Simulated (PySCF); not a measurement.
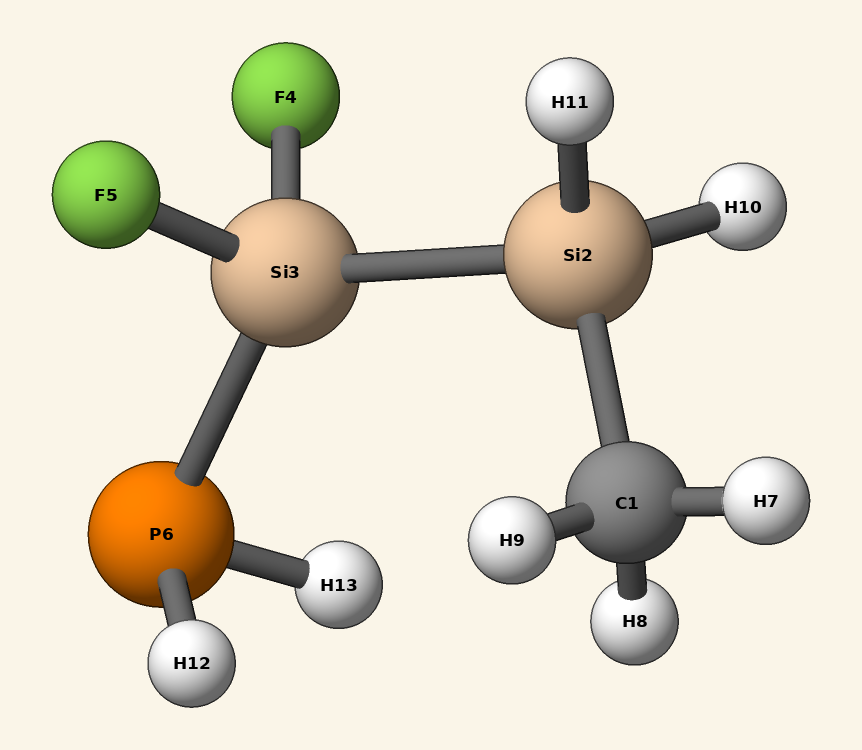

The geometry was computed by an optimisation with GFN2-xTB. No frequency run is at hand to confirm it as a minimum. Level of theory: GIAO PBE0/pcSseg-1 NMR shielding, non-relativistic, gas phase (PySCF 2.14.0). Principal shieldings σ11 ≤ σ22 ≤ σ33, span Ω = σ33 − σ11, skew κ = 3(σiso − σ22)/Ω.

Give the shielding tensors of the P atoms.

```csv
atom,σ11,σ22,σ33,σiso,Ω,κ
P6,540.2,619.6,630.3,596.7,90.1,−0.76
```

Shieldings and span in ppm.

The geometry is semi-empirical. Around P, Si such bond lengths and angles can be off by a tenth of an ångström or more and by several degrees, and values that hang on the shape move with them.

Cost: the PBE0/pcSseg-1 NMR shielding run behind this (13 atoms in its input) took 17 s of wall time on one thread of Arm Neoverse V2, with a peak memory of 0.77 GiB. The host was shared with other jobs.
